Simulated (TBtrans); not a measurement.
# Eigenchannels: C₂ in line between two carbon chains

The transmission of C₂ in line between two carbon chains is taken apart here into eigenchannels, independent ways through the junction (PBE in SIESTA and TBtrans, DZP basis). They are numbered by size at each energy, so that one number can stand for different waves at different energies. Both spins are treated alike.

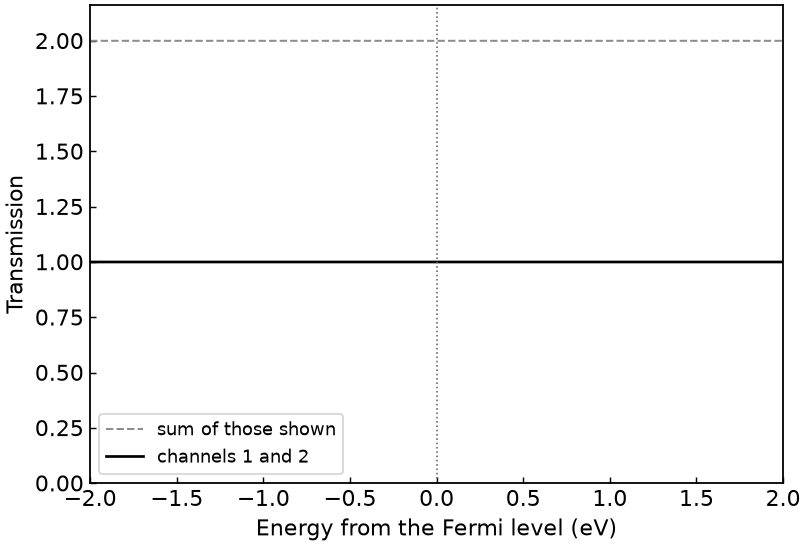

At the Fermi level channel 1, channel 2 and channel 3 pass 1.00, 1.00 and 0.00 of an electron wave for each spin. The leads are straight, evenly spaced chains, which a free chain of such atoms needn't be.

Unless a measurement is named, the values are calculated.

Cost of the run (TBtrans, transmission, PBE, C, 18 atoms, k-mesh 1×1×2, basis DZP, transverse mesh 1×1): 5.3 s of wall time on 2 MPI ranks of Arm Neoverse V1, shared host. The earlier runs whose files it reads are not counted.
